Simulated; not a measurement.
# SiC (F-43m): C_i (6-fold void), q = −1

Aim: the structure, spin and electronic states of C_i (6-fold void) in SiC (F-43m) with charge −1. The model is a cell of 54 host atoms with 1 C put in.

Calculated with an electronic-structure code; plane-wave PAW DFT, r2SCAN; relaxation and single points of a defect supercell at fixed charge in a uniform background.

### Step 1. The starting structure

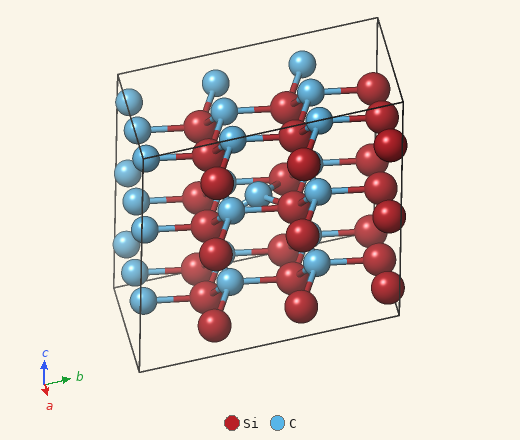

Start, viewed slightly off an axis; silicon red, carbon blue. Bonds to atoms that aren't drawn are left out.

The cell holds 55 atoms: 27 Si and 28 C. Cell: a = 9.242 Å, b = 9.242 Å, c = 9.242 Å, α = 60.0°, β = 60.0°, γ = 60.0°. It derives from SiC (space group F-43m). Nearest the centre at fractional (0.208, 0.208, 0.708): C55 at 0.00 Å, C6 at 1.81 Å, Si23 at 1.81 Å, Si11 at 1.81 Å, C24 at 1.81 Å, C12 at 1.81 Å, Si29 at 1.81 Å, C22 at 2.83 Å. The cell carries charge −1.

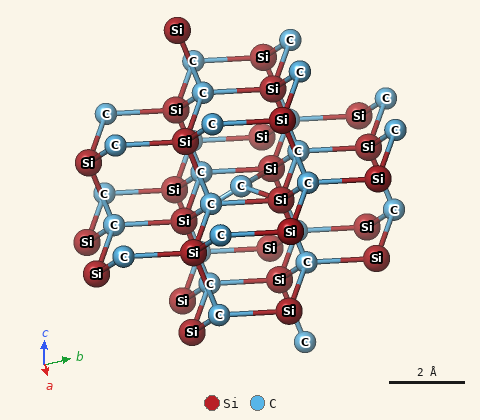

The atoms within 5 Å of the centre.

Known beforehand: the electronic dielectric constant, 7.06, and the static one, 10.43, computed on the host (DFPT, PBEsol, on the r2SCAN cell), and a cell off the functional's own equilibrium shifts the ionic part.

The cell's shortest repeat is 9.2 Å.

The run is spin-polarised, with the moment locked to 1 μB.

### Step 2. Geometry, r2SCAN

Each atom starts 0.05 Å or so off its site in a random direction: a symmetric start keeps its symmetry, and would miss off-centre moves and Jahn–Teller distortions. Forces are taken on a 2×2×2 shifted mesh. The cell holds 1 electron more than the neutral one, with a uniform background that keeps it neutral on the whole. The electron count is odd, so at least one spin is unpaired; this run locks the moment at 1 μB.

Input file qm1_M1.relax/input.yaml:

```yaml
crystal:
  lattice:
    - [0.0, 6.53488873, 6.53488873]
    - [6.53488873, 0.0, 6.53488873]
    - [6.53488873, 6.53488873, 0.0]
  atoms:
    - { symbol: Si, position: [0.0, 0.0, 0.0] }
    - { symbol: C, position: [0.08333333, 0.08333333, 0.08333333] }
    - { symbol: Si, position: [0.0, 0.0, 0.33333333] }
    - { symbol: C, position: [0.08333333, 0.08333333, 0.41666667] }
    - { symbol: Si, position: [0.0, 0.0, 0.66666667] }
    - { symbol: C, position: [0.08333333, 0.08333333, 0.75] }
    - { symbol: Si, position: [0.0, 0.33333333, 0.0] }
    - { symbol: C, position: [0.08333333, 0.41666667, 0.08333333] }
    - { symbol: Si, position: [0.0, 0.33333333, 0.33333333] }
    - { symbol: C, position: [0.08333333, 0.41666667, 0.41666667] }
    - { symbol: Si, position: [0.0, 0.33333333, 0.66666667] }
    - { symbol: C, position: [0.08333333, 0.41666667, 0.75] }
    - { symbol: Si, position: [0.0, 0.66666667, 0.0] }
    - { symbol: C, position: [0.08333333, 0.75, 0.08333333] }
    - { symbol: Si, position: [0.0, 0.66666667, 0.33333333] }
    - { symbol: C, position: [0.08333333, 0.75, 0.41666667] }
    - { symbol: Si, position: [0.0, 0.66666667, 0.66666667] }
    - { symbol: C, position: [0.08333333, 0.75, 0.75] }
    - { symbol: Si, position: [0.33333333, 0.0, 0.0] }
    - { symbol: C, position: [0.41666667, 0.08333333, 0.08333333] }
    - { symbol: Si, position: [0.33333333, 0.0, 0.33333333] }
    - { symbol: C, position: [0.41666667, 0.08333333, 0.41666667] }
    - { symbol: Si, position: [0.33333333, 0.0, 0.66666667] }
    - { symbol: C, position: [0.41666667, 0.08333333, 0.75] }
    - { symbol: Si, position: [0.33333333, 0.33333333, 0.0] }
    - { symbol: C, position: [0.41666667, 0.41666667, 0.08333333] }
    - { symbol: Si, position: [0.33333333, 0.33333333, 0.33333333] }
    - { symbol: C, position: [0.41666667, 0.41666667, 0.41666667] }
    - { symbol: Si, position: [0.33333333, 0.33333333, 0.66666667] }
    - { symbol: C, position: [0.41666667, 0.41666667, 0.75] }
    - { symbol: Si, position: [0.33333333, 0.66666667, 0.0] }
    - { symbol: C, position: [0.41666667, 0.75, 0.08333333] }
    - { symbol: Si, position: [0.33333333, 0.66666667, 0.33333333] }
    - { symbol: C, position: [0.41666667, 0.75, 0.41666667] }
    - { symbol: Si, position: [0.33333333, 0.66666667, 0.66666667] }
    - { symbol: C, position: [0.41666667, 0.75, 0.75] }
    - { symbol: Si, position: [0.66666667, 0.0, 0.0] }
    - { symbol: C, position: [0.75, 0.08333333, 0.08333333] }
    - { symbol: Si, position: [0.66666667, 0.0, 0.33333333] }
    - { symbol: C, position: [0.75, 0.08333333, 0.41666667] }
    - { symbol: Si, position: [0.66666667, 0.0, 0.66666667] }
    - { symbol: C, position: [0.75, 0.08333333, 0.75] }
    - { symbol: Si, position: [0.66666667, 0.33333333, 0.0] }
    - { symbol: C, position: [0.75, 0.41666667, 0.08333333] }
    - { symbol: Si, position: [0.66666667, 0.33333333, 0.33333333] }
    - { symbol: C, position: [0.75, 0.41666667, 0.41666667] }
    - { symbol: Si, position: [0.66666667, 0.33333333, 0.66666667] }
    - { symbol: C, position: [0.75, 0.41666667, 0.75] }
    - { symbol: Si, position: [0.66666667, 0.66666667, 0.0] }
    - { symbol: C, position: [0.75, 0.75, 0.08333333] }
    - { symbol: Si, position: [0.66666667, 0.66666667, 0.33333333] }
    - { symbol: C, position: [0.75, 0.75, 0.41666667] }
    - { symbol: Si, position: [0.66666667, 0.66666667, 0.66666667] }
    - { symbol: C, position: [0.75, 0.75, 0.75] }
    - { symbol: C, position: [0.208333, 0.208333, 0.708333] }
  host:
    repeats: [3, 3, 3]
    atoms:
      - { symbol: Si, position: [0.0, 0.0, 0.0] }
      - { symbol: C, position: [0.25, 0.25, 0.25] }
total_charge: -1
basis:
  ecutwfc: 500
  xc_grid: 2
hamiltonian:
  xc: r2scan
  pseudopotentials: { kind: paw, paw: { folder: soft_1 } }
kpoints:
  mp_grid: { grid: [2, 2, 2], shift: [0.5, 0.5, 0.5] }
magnetization:
  spin_polarized: true
  initial_magnetization: 1
  spin_locking: { lock_magnetization: hard }
scf:
  occupations: { method: fixed }
  max_iter: 60
output:
  forces: true
  charged_corrections:
    epsilon: 7.06
    static_epsilon: 10.43
    defect_position: [0.208333, 0.208333, 0.708333]
relax:
  f_tol: 0.02
  max_steps: 80
  random_displacement: { amplitude: 0.05, seed: 6890 }
checkpoint:
  write: "../qm1_M1.relax.run"
  compress: false
  write_wavefunctions: true
  write_every: 100000
```

Started as:

```bash
$ dft run input.yaml --threads 4 --pin off --max-ram 7536MiB --backend cpu --events-out ev --progress --plain --runs-dir out
```

Numbers of over 12 decimals in the logs are rounded to 6 here.

Output:

```text
[... repeated set-up lines and file paths are left out, and long positions are rounded to six places ...]
Warning: This run holds its total moment fixed (magnetization.spin_locking.lock_magnetization: hard) and mixes its density by anderson or broyden (scf.mixing.algorithm, typed or taken by auto). [...]
Engine: dft, x86_64-unknown-linux-gnu
Pseudopotentials: kind: paw
Pseudopotential: Si, paw, valence charge 4, recommended cutoff 500 eV (meta_gga), soft_1/Si.paw
Pseudopotential: C, paw, valence charge 4, recommended cutoff 500 eV (meta_gga), soft_1/C.paw
Functional definition: r2SCAN
  parameter k0 = 0.174
  parameter k1 = 0.065
  parameter a1 = 4.9479
  exchange = r2scan_x(k0 = k0, k1 = k1, a1 = a1)
  correlation = r2scan_c
Crystal: 55 atoms, lattice volume = 558.142 Å³
Basis set: ecut = 500 eV, 14163 PW (Γ), exchange–correlation on 144×144×144 points (8 copies of the dense FFT grid, shifted against one another)
Bands: 166, of which v1, the nominal top of the filled ones, is band 111 counted from 1 (110 counted from 0)
Symmetry: 1 space group operations
k-points: 4 of 8 (time reversal used)
Non-local potential: Si, projectors of the file, l = 0: 2, l = 1: 2, l = 2: 1
Non-local potential: C, projectors of the file, l = 0: 2, l = 1: 2, l = 2: 1
PAW form: soft (Blöchl's): semilocal exchange-correlation on the pseudo side does not see the compensation charge
PAW frozen core: Si, regenerated for the run's functional (the file was generated under x = pbe(κ = 0.804, μ = 0.219515), c = pbe(β = 0.066725))
PAW frozen core: C, regenerated for the run's functional (the file was generated under x = pbe(κ = 0.804, μ = 0.219515), c = pbe(β = 0.066725))
PAW one-centre angular grid: Si, 302 points (default); XC on 160 Gauss nodes
PAW one-centre angular grid: C, 302 points (default); XC on 219 of its mesh's 2255 points in the sphere
Initial density: superposition of atomic densities (chi_scale 0.1, normalization cell)
Starting moments: Σ|m| = 1 μB on 55 of 55 sites
Initial wavefunctions: pseudopotential atomic-orbital guess
Functional: x = r2scan, c = r2scan; τ floored in thin density (d = 2e-4 eV/Å³)
SCF iter   1: F=—  HF=-24328.050218 eV  |F-HF|=—  |Δ(HF+E_count)|=         —  Δρ=7.20e-2 (↑7.20e-2 ↓7.11e-2)  dr2=1.43e2  dr2_τ=3.84e0  dr2_m=1.24e-1  M=1.000 μB ∫|m|=1.002 μB  β_m=1.20  ethr=3.10e-3  ⟨swp⟩=5.0  Hψ=4644  notcnv=0  defer=420
preconditioner: auto → Resta (q_TF=auto, 2.338 Å⁻¹)  ε∞=3.9  [insulator: Δε(μ)=0.279 eV  Ē_g=13.689 eV  n_scr=112 (ndim 8)  ℏωp=23.4 eV  f_vac=0.000  ε∞_Penn≈3.9]
spin=Collinear: Resta preconditioning applied to the charge; magnetization (m = ρ↑ − ρ↓) channel mixes plain (no charge-response kernel on spin).
SCF iter   2: F=—  HF=-24300.761386 eV  |F-HF|=—  |Δ(HF+E_count)|=    2.73e1  Δρ=4.18e-2 (↑4.15e-2 ↓4.18e-2)  dr2=4.64e1  dr2_τ=1.91e-1  dr2_m=3.41e-3  M=1.000 μB ∫|m|=1.094 μB  β_m=1.20  ethr=3.10e-3  ⟨swp⟩=3.4  Hψ=2368  notcnv=0  defer=414  κ⁻¹=1.0e0(r=1)
SCF iter   3: F=—  HF=-24292.590109 eV  |F-HF|=—  |Δ(HF+E_count)|=    8.17e0  Δρ=1.66e-2 (↑1.64e-2 ↓1.66e-2)  dr2=5.32e0  dr2_τ=2.06e-2  dr2_m=3.83e-2  M=1.000 μB ∫|m|=1.100 μB  β_m=1.20  ethr=3.10e-3  ⟨swp⟩=3.0  Hψ=1901  notcnv=0  defer=418  κ⁻¹=6.3e-2(r=2)
SCF iter   4: F=—  HF=-24292.748249 eV  |F-HF|=—  |Δ(HF+E_count)|=   1.58e-1  Δρ=1.12e-2 (↑1.12e-2 ↓1.12e-2)  dr2=1.73e0  dr2_τ=1.28e-2  dr2_m=1.33e-3  M=1.000 μB ∫|m|=1.074 μB  β_m=1.20  ethr=2.41e-3  ⟨swp⟩=2.5  Hψ=1752  notcnv=0  defer=428  κ⁻¹=2.6e-2(r=3)
SCF iter   5: F=—  HF=-24292.955034 eV  |F-HF|=—  |Δ(HF+E_count)|=   2.07e-1  Δρ=6.71e-3 (↑6.46e-3 ↓6.71e-3)  dr2=5.97e-1  dr2_τ=3.17e-3  dr2_m=3.52e-3  M=1.000 μB ∫|m|=1.075 μB  β_m=1.20  ethr=7.81e-4  ⟨swp⟩=2.6  Hψ=1077  notcnv=0  defer=428  κ⁻¹=1.4e-3(r=4)
SCF iter   6: F=—  HF=-24293.053673 eV  |F-HF|=—  |Δ(HF+E_count)|=   9.86e-2  Δρ=1.56e-3 (↑1.56e-3 ↓1.50e-3)  dr2=3.71e-2  dr2_τ=3.82e-4  dr2_m=7.69e-4  M=1.000 μB ∫|m|=1.110 μB  β_m=1.20  ethr=2.70e-4  ⟨swp⟩=3.0  Hψ=2193  notcnv=0  defer=428  κ⁻¹=2.3e-4(r=5)
SCF iter   7: F=—  HF=-24293.059427 eV  |F-HF|=—  |Δ(HF+E_count)|=   5.75e-3  Δρ=8.37e-4 (↑7.89e-4 ↓8.37e-4)  dr2=1.07e-2  dr2_τ=6.02e-5  dr2_m=1.74e-4  M=1.000 μB ∫|m|=1.136 μB  β_m=1.20  ethr=1.68e-5  ⟨swp⟩=2.9  Hψ=1958  notcnv=0  defer=428  κ⁻¹=7.6e-5(r=6)
SCF iter   8: F=—  HF=-24293.060935 eV  |F-HF|=—  |Δ(HF+E_count)|=   1.51e-3  Δρ=3.72e-4 (↑3.57e-4 ↓3.72e-4)  dr2=1.93e-3  dr2_τ=1.22e-5  dr2_m=3.91e-5  M=1.000 μB ∫|m|=1.165 μB  β_m=1.20  ethr=4.86e-6  ⟨swp⟩=3.0  Hψ=1861  notcnv=0  defer=428  κ⁻¹=9.6e-6(r=7)
SCF iter   9: F=—  HF=-24293.061610 eV  |F-HF|=—  |Δ(HF+E_count)|=   6.75e-4  Δρ=1.72e-4 (↑1.43e-4 ↓1.72e-4)  dr2=3.07e-4  dr2_τ=2.55e-6  dr2_m=2.45e-5  M=1.000 μB ∫|m|=1.184 μB  β_m=1.20  ethr=8.75e-7  ⟨swp⟩=2.8  Hψ=2138  notcnv=0  defer=428  κ⁻¹=2.8e-6(r=8)
SCF iter  10: F=—  HF=-24293.061856 eV  |F-HF|=—  |Δ(HF+E_count)|=   2.46e-4  Δρ=1.14e-4 (↑9.66e-5 ↓1.14e-4)  dr2=1.38e-4  dr2_τ=8.88e-7  dr2_m=7.95e-6  M=1.000 μB ∫|m|=1.191 μB  β_m=1.20  ethr=1.39e-7  ⟨swp⟩=3.0  Hψ=1833  notcnv=0  defer=428  κ⁻¹=8.6e-7(r=8)
SCF iter  11: F=—  HF=-24293.061985 eV  |F-HF|=—  |Δ(HF+E_count)|=   1.29e-4  Δρ=5.29e-5 (↑3.91e-5 ↓5.29e-5)  dr2=3.40e-5  dr2_τ=2.91e-7  dr2_m=2.65e-6  M=1.000 μB ∫|m|=1.203 μB  β_m=1.20  ethr=6.25e-8  ⟨swp⟩=3.0  Hψ=2329  notcnv=0  defer=428  κ⁻¹=6.1e-6(r=8)
SCF iter  12: F=—  HF=-24293.062016 eV  |F-HF|=—  |Δ(HF+E_count)|=   3.08e-5  Δρ=2.33e-5 (↑1.92e-5 ↓2.33e-5)  dr2=4.78e-6  dr2_τ=7.47e-8  dr2_m=9.32e-7  M=1.000 μB ∫|m|=1.210 μB  β_m=1.20  ethr=4.52e-9  ⟨swp⟩=5.0  Hψ=4676  notcnv=0  κ⁻¹=3.9e-6(r=8)
SCF iter  13: F=—  HF=-24293.062025 eV  |F-HF|=—  |Δ(HF+E_count)|=   9.81e-6  Δρ=1.21e-5 (↑9.14e-6 ↓1.21e-5)  dr2=1.34e-6  dr2_τ=1.29e-8  dr2_m=1.90e-7  M=1.000 μB ∫|m|=1.213 μB  β_m=1.20  ethr=2.16e-9  ⟨swp⟩=5.0  Hψ=4021  notcnv=0  κ⁻¹=2.9e-6(r=8)
SCF iter  14: F=—  HF=-24293.062028 eV  |F-HF|=—  |Δ(HF+E_count)|=   2.26e-6  Δρ=7.02e-6 (↑7.02e-6 ↓7.00e-6)  dr2=5.52e-7  dr2_τ=3.93e-9  dr2_m=5.47e-8  M=1.000 μB ∫|m|=1.214 μB  β_m=1.20  ethr=6.07e-10  ⟨swp⟩=4.0  Hψ=3630  notcnv=0  κ⁻¹=6.1e-6(r=8)
SCF iter  15: F=-24293.062029 eV  HF=-24293.062029 eV  |F-HF|=1.12e-7  |Δ(HF+E_count)|=   1.27e-6  Δρ=3.55e-6 (↑3.55e-6 ↓3.20e-6)  dr2=1.23e-7  dr2_τ=9.06e-10  dr2_m=9.73e-9  M=1.000 μB ∫|m|=1.216 μB  ethr=2.50e-10  ⟨swp⟩=4.0  Hψ=3687  notcnv=0
SCF 1 converged in 15 iterations: F = -24293.062029 eV  dr2 = 1.23e-7
  greatest PAW one-centre occupation: 0.765 electrons in one spin orbital (limit 2), on the C atom at site 54 (counted from 0), in its partial waves of l = 0
[...]
relax step  11: F+E_penalty+E_count = -24298.38346384 eV  Δ(F+E_penalty+E_count) = +2.350e-4 eV  max|allowed force component| = 1.141e-1 eV/Å  Δτ_max = 0.0099 Å  (8 SCF iters, dr2 threshold 7.71e-7 eV, rejected (line search))
relax step  12: F+E_penalty+E_count = -24298.38492453 eV  Δ(F+E_penalty+E_count) = -1.226e-3 eV  max|allowed force component| = 2.177e-2 eV/Å  Δτ_max = 0.0049 Å  (8 SCF iters, accepted)
SCF iter   1: F=—  HF=-24298.385318 eV  |F-HF|=—  |Δ(HF+E_count)|=         —  Δρ=9.68e-5 (↑9.68e-5 ↓9.63e-5)  dr2=2.00e-4  dr2_τ=4.22e-5  dr2_m=5.13e-7  M=1.000 μB ∫|m|=1.104 μB  β_m=1.20  ethr=1.26e-6  ⟨swp⟩=4.9  Hψ=2655  notcnv=0  defer=428
SCF iter   2: F=—  HF=-24298.385318 eV  |F-HF|=—  |Δ(HF+E_count)|=   4.04e-7  Δρ=6.97e-5 (↑6.93e-5 ↓6.97e-5)  dr2=9.56e-5  dr2_τ=1.11e-7  dr2_m=3.70e-8  M=1.000 μB ∫|m|=1.104 μB  β_m=1.20  ethr=9.06e-8  ⟨swp⟩=2.0  Hψ=1490  notcnv=0  defer=422  κ⁻¹=1.0e0(r=1)
SCF iter   3: F=—  HF=-24298.385070 eV  |F-HF|=—  |Δ(HF+E_count)|=   2.48e-4  Δρ=3.21e-5 (↑3.20e-5 ↓3.21e-5)  dr2=1.75e-5  dr2_τ=3.46e-8  dr2_m=6.88e-9  M=1.000 μB ∫|m|=1.104 μB  β_m=1.20  ethr=4.33e-8  ⟨swp⟩=2.1  Hψ=1622  notcnv=0  defer=395  κ⁻¹=2.3e-1(r=2)
SCF iter   4: F=—  HF=-24298.385068 eV  |F-HF|=—  |Δ(HF+E_count)|=   1.98e-6  Δρ=1.11e-5 (↑1.09e-5 ↓1.11e-5)  dr2=2.15e-6  dr2_τ=7.50e-9  dr2_m=4.12e-9  M=1.000 μB ∫|m|=1.104 μB  β_m=1.20  ethr=7.93e-9  ⟨swp⟩=2.0  Hψ=1817  notcnv=0  defer=395  κ⁻¹=6.5e-3(r=3)
SCF iter   5: F=—  HF=-24298.385068 eV  |F-HF|=—  |Δ(HF+E_count)|=   2.18e-7  Δρ=3.81e-6 (↑3.63e-6 ↓3.81e-6)  dr2=1.84e-7  dr2_τ=1.28e-9  dr2_m=2.35e-9  M=1.000 μB ∫|m|=1.104 μB  β_m=1.20  ethr=9.72e-10  ⟨swp⟩=2.0  Hψ=1817  notcnv=0  defer=395  κ⁻¹=4.3e-4(r=4)
SCF iter   6: F=-24298.385069 eV  HF=-24298.385069 eV  |F-HF|=1.47e-8  |Δ(HF+E_count)|=   5.45e-8  Δρ=2.13e-6 (↑2.11e-6 ↓2.13e-6)  dr2=6.00e-8  dr2_τ=4.14e-10  dr2_m=2.01e-10  M=1.000 μB ∫|m|=1.104 μB  ethr=4.52e-11  ⟨swp⟩=4.0  Hψ=3796  notcnv=0
SCF 13 converged in 6 iterations: F = -24298.385069 eV  dr2 = 6.00e-8
relax step  13: F+E_penalty+E_count = -24298.38506853 eV  Δ(F+E_penalty+E_count) = -1.440e-4 eV  max|allowed force component| = 5.947e-3 eV/Å  Δτ_max = 0.0032 Å  (6 SCF iters, accepted)
NSCF: frozen V_eff on 4 k-points
the band table was solved once a step of the walk had ended and its energy, with any forces and stress, was formed, with the checks that follow a solve (7657 applications of the Hamiltonian). They found nothing against the state; [...]
iter 1 solved again at ethr=2.71e-11 eV; its pass at ethr=3.10e-3 eV (dr2=6.00e-8 eV) is discarded
SCF iter   1: F=—  HF=-24298.385069 eV  |F-HF|=—  |Δ(HF+E_count)|=         —  Δρ=2.13e-6 (↑2.11e-6 ↓2.13e-6)  dr2=6.00e-8  dr2_τ=4.14e-10  dr2_m=2.01e-10  M=1.000 μB ∫|m|=1.104 μB  β_m=1.20  ethr=2.71e-11  ⟨swp⟩=1.0  Hψ=3688  notcnv=0
SCF iter   2: F=-24298.385069 eV  HF=-24298.385069 eV  |F-HF|=1.14e-8  |Δ(HF+E_count)|=   9.20e-9  Δρ=1.58e-6 (↑1.57e-6 ↓1.58e-6)  dr2=3.25e-8  dr2_τ=1.75e-10  dr2_m=8.51e-12  M=1.000 μB ∫|m|=1.104 μB  ethr=2.71e-11  ⟨swp⟩=3.0  Hψ=2869  notcnv=0
SCF 14 converged in 2 iterations: F = -24298.385069 eV  dr2 = 3.25e-8
NSCF: frozen V_eff on 4 k-points
the band table was solved once a step of the walk had ended and its energy, with any forces and stress, was formed, with the checks that follow a solve (4921 applications of the Hamiltonian). They found nothing against the state; [...]
SCF converged after 2 iterations
Stability not checked: this state was not tested for a lower state beside it, because the mixer in use, unlike msr1, does not test its closes by its own steps (another_mixer; see scf.mixing.algorithm and scf.lower_state_search)
Magnetization: 1.0000 μB (111.0000 up, 110.0000 down)
Absolute magnetization: 1.1074 μB (∫|ρ↑−ρ↓|, with the PAW one-centre terms)
Spin contamination: 0.0091 ħ² per cell (⟨S²⟩ above its minimum at these occupations)
Per-site moments (μB) at R_I (Å): [(0.00449265, 0.753474), (0.0020812, 0.771969), (0.00205935, 0.771969), [... 52 left out ...]
Free energy (F): -24298.385069 eV
Harris-Foulkes:  -24298.385069 eV  (|F-HF|=1.14e-8)
Internal energy: -24298.385069 eV  (E = F + TS)
E sigma→0 (E₀):  -24298.385069 eV
Fermi energy:    11.376725 (↑ 11.376725, ↓ 10.464895) eV
--- Per-component energies (eV) ---
  E_band       = 732.005058
  E_kinetic    = 3736.448024
  E_local      = -2687.666592  (includes V_loc(G=0)·N_el)
  E_nonlocal   = 1217.174582
  E_hartree    = 922.116519
  E_xc         = -2801.516891
  E_vxc        = -3268.457403  (∫ρ·V_xc dr)
  E_paw        = -16841.102950  (= ΣΔE_a)
  E_vpaw       = -262.717519  (= ΣTr[D̂ρ^β])
  E_aug_tail   = 0.000401  (compensation charges beyond the density's cutoff)
  E_vtau       = 152.990296  (kinetic-family band-sum trace: ∫τ·v_τ [+ j·A + Jᵃ·Aᵃ] dr)
  E_ewald      = -7841.080799
  E_core_change = -2.757362  (= ΣΔE_core)
  E_smearing   = -0.000000  (= −TS)
  E_closure    = 0.000000  (closes the sum)
  E_deformation_potential = -18.297467  (in the stress; not in F)
  Σ components = -24298.385069   (vs F -24298.385069, Δ=0.00e0)
--- Forces (eV/Å), atoms counted from 1 ---
  atom   1  Si     0.00068135     0.00238530    -0.00166033
  atom   2  C      0.00051934     0.00121017     0.00023886
  [... 3 atoms left out ...]
  atom   6  C      0.00020477    -0.00216900     0.00039619
  [... 3 atoms left out ...]
  atom  10  C      0.00193649    -0.00010942     0.00106899
  atom  11  Si    -0.00275244    -0.00495186    -0.00122996
  atom  12  C      0.00075073     0.00071571     0.00004010
  [... 9 atoms left out ...]
  atom  22  C     -0.00047288     0.00014131     0.00118198
  atom  23  Si    -0.00510625     0.00209160    -0.00449150
  atom  24  C      0.00001962     0.00386517     0.00058662
  [... 4 atoms left out ...]
  atom  29  Si    -0.00122167     0.00031606     0.00590204
  [... 25 atoms left out ...]
  atom  55  C      0.00208602    -0.00129535     0.00268715
  max |Σ_I F_I| component: 3.16e-3 eV/Å
--- Charged-cell corrections in eV (Makov–Payne, q = -1.000 e, ε = 10.430) ---
  F (periodic)     = -24298.385069  (uncorrected; the corrections below are reported, never added to it)
  E_corr1          = +0.242156  (monopole, q²α_M/2εL)
  F Makov-Payne    = -24298.142912  (F + E_corr1; no measured alignment; for a localised charge, not one spread in a band: unchecked)
  no potential alignment in this run, which stands beside a crystal: run the host's input off dft write-host-input, and read the two finished runs by dft place-levels (neither reads a slab, a wire or a sheet, whose cell leaves a vacuum)
--- Band table (eV; the first three rows and the last of 8) ---
  k-point 0 ↑: bands = ["-7.0301", "-6.0618", "-5.4178", "-4.9267", [... 158 left out ...] "18.3545", "18.3785", "18.4835", "18.5883"]
  k-point 1 ↑: bands = ["-6.8653", "-6.1137", "-5.7477", "-5.3832", [... 158 left out ...] "18.2041", "18.2391", "18.2865", "18.3911"]
  [... further k-points left out ...]
--- Relaxed structure (13 steps of the walk, 11 accepted, 0 SCFs on fresh bases) ---
  F+E_penalty+E_count = -24298.38506853 eV   max|allowed force component| = 5.947e-3 eV/Å
  atoms:
    - { symbol: Si, position: [0.000847, -0.003009, 0.009905] }
    - { symbol: C, position: [0.087061, 0.077425, 0.091723] }
    [... 3 atoms left out ...]
    - { symbol: C, position: [0.092970, 0.078249, 0.768281] }
    [... 3 atoms left out ...]
    - { symbol: C, position: [0.080847, 0.433899, 0.381477] }
    - { symbol: Si, position: [-0.033570, 0.339628, 0.614167] }
    - { symbol: C, position: [0.097572, 0.398607, 0.768474] }
    [... 9 atoms left out ...]
    - { symbol: C, position: [0.415639, 0.083782, 0.420552] }
    - { symbol: Si, position: [0.337916, 0.006733, 0.670831] }
    - { symbol: C, position: [0.432282, 0.072308, 0.758793] }
    [... 4 atoms left out ...]
    - { symbol: Si, position: [0.340004, 0.321573, 0.671453] }
    [... 25 atoms left out ...]
    - { symbol: C, position: [0.135113, 0.265362, 0.688460] }
```

Wall time 12 min (4 threads of Intel Xeon Platinum 8259CL at 2.50GHz (Skylake/Cascade Lake), shared host); peak memory 3.3 GiB; 46 min of CPU time.

[end of part 1 of 2]

[Logs are printed without paths, hosts, clocks, repeated set-up lines and the standing remarks that a program may print on its own settings, such as how far it seeks lower states.]

[Hosts, paths, dates, database ids (printed as entryN), source tags and the programs' standing remarks are cut or masked in the printed files.]

[A defect's name tells the site on which it was built; relaxed atoms can leave that site.]

[For some hosts the program warned that the k-mesh of the response run may be too coarse for force constants and the static dielectric constant; such warnings are not shown here.]
